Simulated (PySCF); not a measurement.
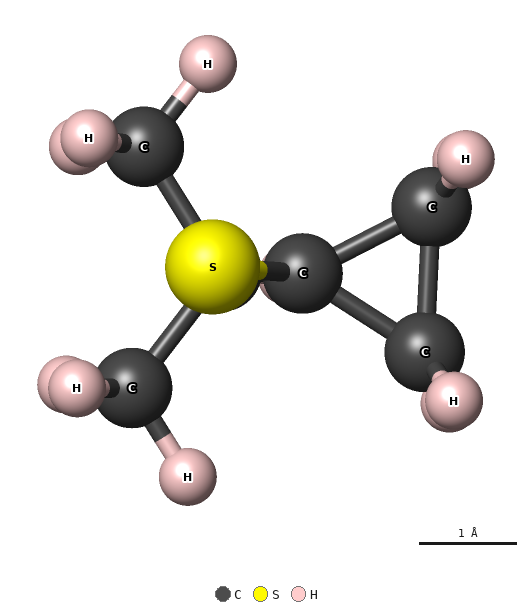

**Figure 1.** The input geometry (ball-and-stick view, seen at a tilt). Bond lengths as drawn: C–C 1.50 to 1.53 Å, C–H 1.08 to 1.10 Å and C–S 1.78 Å.

Run report: C$_{6}$H$_{11}$S (charge −1), NMR shielding calculation

- system: C$_{6}$H$_{11}$S, charge −1, SMILES CC(C)C1([S-])CC1
- method: GIAO PBE0/cc-pVDZ NMR shielding, non-relativistic, gas phase (PySCF 2.14.0)

The geometry comes from this level: GFN2-xTB. It belongs to a series of runs on one base structure; here: PBE0/cc-pVDZ; grid level 3; guess huckel. Figures and captions count atoms from 1; the log counts them from 0 in places.

Input file
```
{"job": {"kind": "nmr", "xc": "PBE0", "basis": "cc-pVDZ", "pop": false, "scf": {"guess": "huckel"}, "grid": 3}, "charge": -1, "multiplicity": 1}
C     -1.106122    -1.456590    -0.468110
C     -0.554436    -0.034526    -0.421336
C     -1.635205     0.942477     0.032686
C      0.625481     0.024668     0.544591
S      0.239984    -0.411561     2.225238
C      1.656284     1.092837     0.284937
C      1.974715    -0.345982    -0.015583
H     -1.330187    -1.765947     0.551144
H     -2.012164    -1.513915    -1.073834
H     -0.362587    -2.139321    -0.877972
H     -0.207580     0.251890    -1.427775
H     -1.268224     1.966853    -0.020724
H     -1.879063     0.720293     1.069944
H     -2.534792     0.855444    -0.578892
H      2.139808     1.547315     1.138440
H      1.520543     1.768828    -0.554077
H      2.054075    -0.642081    -1.057489
H      2.670709    -0.854364     0.637157
```

The first line tells a small driver script what to run in PySCF; the rest is the geometry in Å.

Run as:
```bash
OMP_NUM_THREADS=1 python <driver script> task.json out
```

What the program printed
```
final grid: 211480 points
cycle   1  E = -624.4128217025  dE =  5.198e+00  |g| = 4.903e+00  |ddm| = 1.313e+01
cycle   2  E = -555.2854341077  dE =  6.913e+01  |g| = 1.037e+01  |ddm| = 5.341e+01
cycle   3  E = -623.6301516483  dE = -6.834e+01  |g| = 3.877e+00  |ddm| = 5.871e+01
cycle   4  E = -627.8349677460  dE = -4.205e+00  |g| = 3.846e+00  |ddm| = 3.067e+01
cycle   5  E = -632.5488723655  dE = -4.714e+00  |g| = 1.150e+00  |ddm| = 6.679e+00
cycle   6  E = -632.9005778705  dE = -3.517e-01  |g| = 6.917e-01  |ddm| = 2.753e+00
cycle   7  E = -633.0010568034  dE = -1.005e-01  |g| = 3.115e-01  |ddm| = 1.030e+00
cycle   8  E = -633.0329247858  dE = -3.187e-02  |g| = 9.744e-02  |ddm| = 7.060e-01
cycle   9  E = -633.0354938545  dE = -2.569e-03  |g| = 3.883e-02  |ddm| = 2.847e-01
cycle  10  E = -633.0358840557  dE = -3.902e-04  |g| = 7.105e-03  |ddm| = 8.188e-02
cycle  11  E = -633.0358981665  dE = -1.411e-05  |g| = 1.815e-03  |ddm| = 1.791e-02
cycle  12  E = -633.0358990179  dE = -8.514e-07  |g| = 5.017e-04  |ddm| = 3.879e-03
cycle  13  E = -633.0358990812  dE = -6.332e-08  |g| = 7.952e-05  |ddm| = 9.294e-04
cycle  14  E = -633.0358990832  dE = -1.976e-09  |g| = 1.858e-05  |ddm| = 2.419e-04
cycle  15  E = -633.0358990833  dE = -9.686e-11  |g| = 6.292e-06  |ddm| = 5.180e-05
converged SCF energy = -633.0358990833

GIAO shielding tensors (ppm)
atom      isotropic    diamagn.    paramagn.     s11        s22        s33       span
  0 C      175.524     245.526     -70.002    155.825    174.488    196.259     40.434
  1 C      154.085     242.659     -88.574    138.997    150.332    172.926     33.929
  2 C      175.535     245.511     -69.976    155.807    174.484    196.313     40.506
  3 C      161.585     240.446     -78.861    136.268    141.462    207.025     70.756
  4 S      709.271    1060.984    -351.714    551.896    600.609    975.307    423.411
  5 C      175.506     253.421     -77.915    129.865    188.800    207.852     77.987
  6 C      175.497     253.428     -77.931    129.835    188.780    207.875     78.040
  7 H       28.581      30.946      -2.365     23.211     31.004     31.526      8.315
  8 H       31.951      30.761       1.190     27.121     29.975     38.756     11.635
  9 H       31.254      31.649      -0.395     25.963     29.893     37.904     11.941
 10 H       31.227      34.210      -2.983     27.431     30.203     36.049      8.618
 11 H       31.254      31.648      -0.394     25.962     29.894     37.905     11.943
 12 H       28.585      30.948      -2.363     23.215     31.015     31.523      8.308
 13 H       31.955      30.763       1.192     27.124     29.977     38.764     11.640
 14 H       31.775      31.835      -0.060     25.689     29.879     39.758     14.069
 15 H       31.749      33.923      -2.174     25.914     29.487     39.847     13.933
 16 H       31.747      33.922      -2.175     25.910     29.487     39.844     13.933
 17 H       31.776      31.836      -0.060     25.686     29.883     39.759     14.073
```

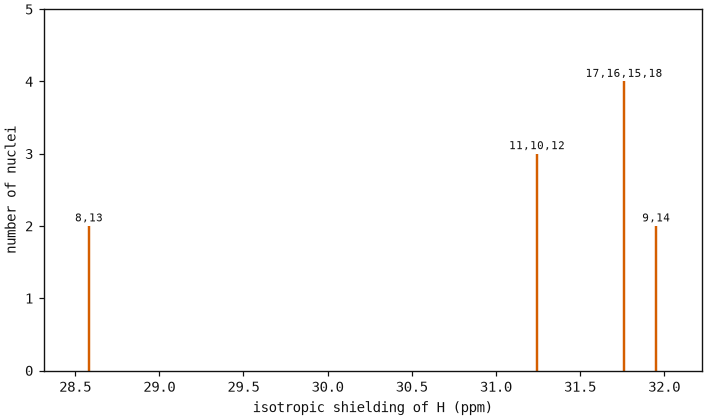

**Figure 2.** Isotropic shieldings of the hydrogen nuclei in this fixed geometry, labelled by atom number; shielding grows to the right, so chemical shift grows to the left. The least shielded is H8 (28.6 ppm), the most shielded H14 (32.0 ppm).

Summary

```json
{"quantity": "outcome", "value": "converged"}
{"quantity": "total energy", "value": "−633.035899 hartree"}
{"quantity": "HOMO", "value": "0.55 eV"}
{"quantity": "LUMO", "value": "5.73 eV"}
{"quantity": "isotropic shielding, C", "value": "154.1 to 175.5 ppm"}
{"quantity": "isotropic shielding, S", "value": "709.3 ppm"}
{"quantity": "isotropic shielding, H", "value": "28.6 to 32.0 ppm"}
{"quantity": "hardware", "value": "1 CPU thread, shared host"}
{"quantity": "wall time", "value": "2.3 min"}
{"quantity": "peak memory", "value": "0.77 GiB"}
```

Settings chosen away from the usual ones: PBE0/cc-pVDZ; grid level 3; guess huckel. The highest filled orbital lies above zero: either the extra electron isn't bound at this level, or the self-interaction error of the functional lifts the level.

Hardware: one thread of Intel Xeon at 2.5 GHz. The machine was shared with other jobs.
